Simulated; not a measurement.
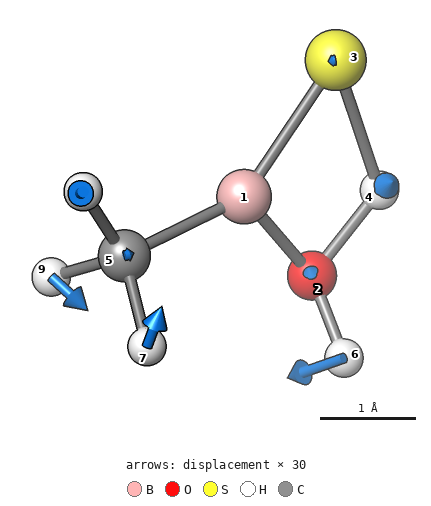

This is a saddle-point search of CH5BOS. The starting structure is drawn; blue arrows show the displacements, magnified 30 times. The two geometries are superimposed by the best rigid fit.

Style: ball-and-stick. Shown at a tilt.

The reaction that was planned forms O2–H4 and breaks B1–O2, S3–H4 (atoms numbered from 1 in input order).

The calculation used RKS PBE0-D4/def2-TZVP.

Atoms of which element are displaced furthest, and by how much?

Hydrogen: up to 0.028 Å, against 0.005 Å for oxygen.

What happened in the run?

The search converged after 8 steps with a largest force component of 0.0024 eV/Å and a curvature of −8.00 eV/Å² along the mode that it followed. An H atom moves most after the best rigid fit: 0.028 Å. Largest moves by element: H 0.028 Å, O 0.005 Å, C 0.004 Å, S 0.003 Å, B 0.002 Å. Near-neighbour distances that change, for instance: H–S 1.787 → 1.777 Å, C–H 1.098 → 1.089 Å, B–C 1.558 → 1.553 Å, H–O 1.147 → 1.152 Å.

Run time: the run behind this (9 atoms in its input) took 39 s (wall time) on 4 threads (processor not recorded). The program was a development build.
